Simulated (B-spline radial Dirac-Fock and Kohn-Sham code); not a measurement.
The ion Pu⁺ ([Rn] 5f6 7p1), which is not the ground configuration. The calculation used the spherical Dirac–Fock density (average of configuration), S by Waller and Hartree (a radial B-spline solver).

What should this plot look like? The X-ray form factor f and the incoherent scattering function S against sin θ/λ.

f starts at 93, the number of electrons, falls to half near sin θ/λ = 0.71 Å⁻¹, and is 56.5 at sin θ/λ = 0.50 Å⁻¹ and 36.5 at sin θ/λ = 1.00 Å⁻¹. S rises from 0 to 26.4 at sin θ/λ = 0.50 Å⁻¹ and tends to 93. The initial fall is set by Σ⟨r²⟩ = 88.8 bohr².

The computed plot:

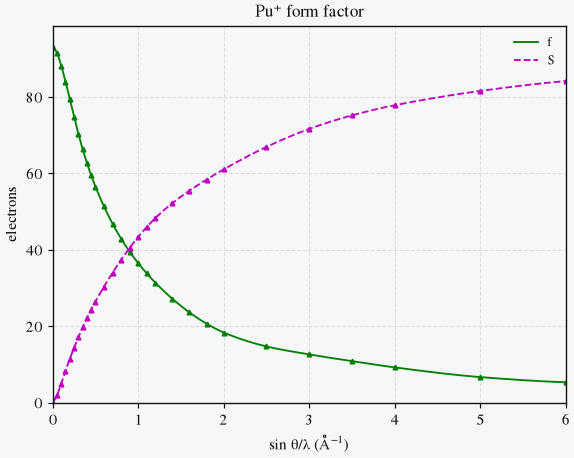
